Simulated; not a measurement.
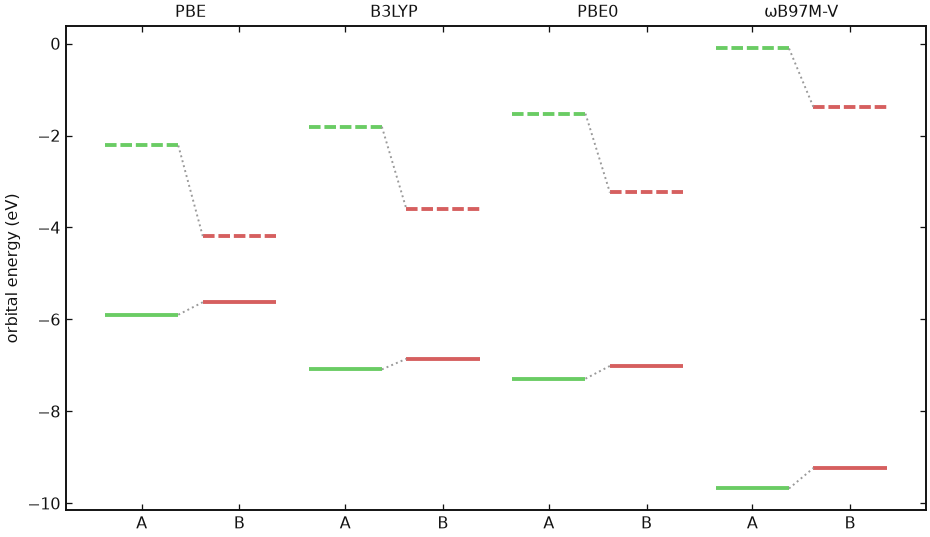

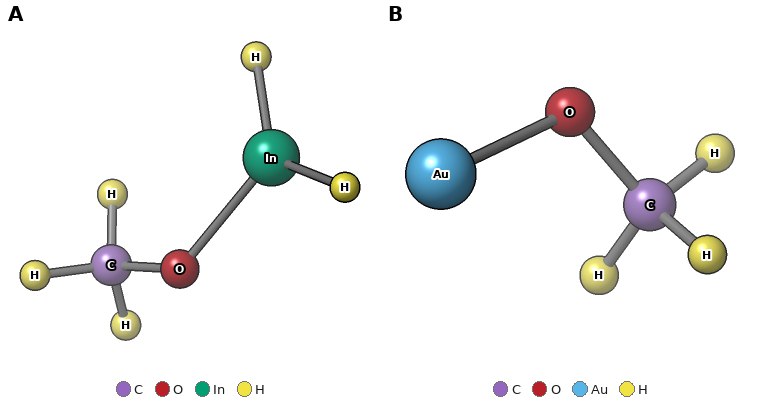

One change: A, CH₅InO (SMILES C[O][InH2]), becomes B, CH₃AuO (SMILES C[O][Au]). InH₂ on O is replaced by Au. HOMO (solid) and LUMO (dashed) computed in def2-TZVPP at PBE0-D4/def2-TZVP geometries, both minima by their frequencies, gas phase.

### What does the change do to HOMO and LUMO?

PBE: the HOMO rises by 0.27 eV, the LUMO falls by 1.97 eV, and the separation goes from 3.68 to 1.44 eV. B3LYP: the HOMO rises by 0.23 eV, the LUMO falls by 1.78 eV, and the separation goes from 5.28 to 3.26 eV. PBE0: the HOMO rises by 0.28 eV, the LUMO falls by 1.71 eV, and the separation goes from 5.77 to 3.77 eV. ωB97M-V: the HOMO rises by 0.45 eV, the LUMO falls by 1.28 eV, and the separation goes from 9.57 to 7.85 eV.

### Do the functionals agree on the effect?

They agree on the direction for both levels; the HOMO shift lies between 0.23 and 0.45 eV and the LUMO shift between −1.97 and −1.28 eV, while the separations themselves differ by up to 6.4 eV between functionals.

Caveats: core potentials past krypton; spin-orbit coupling is left out, and with In and Au it can shift these values.
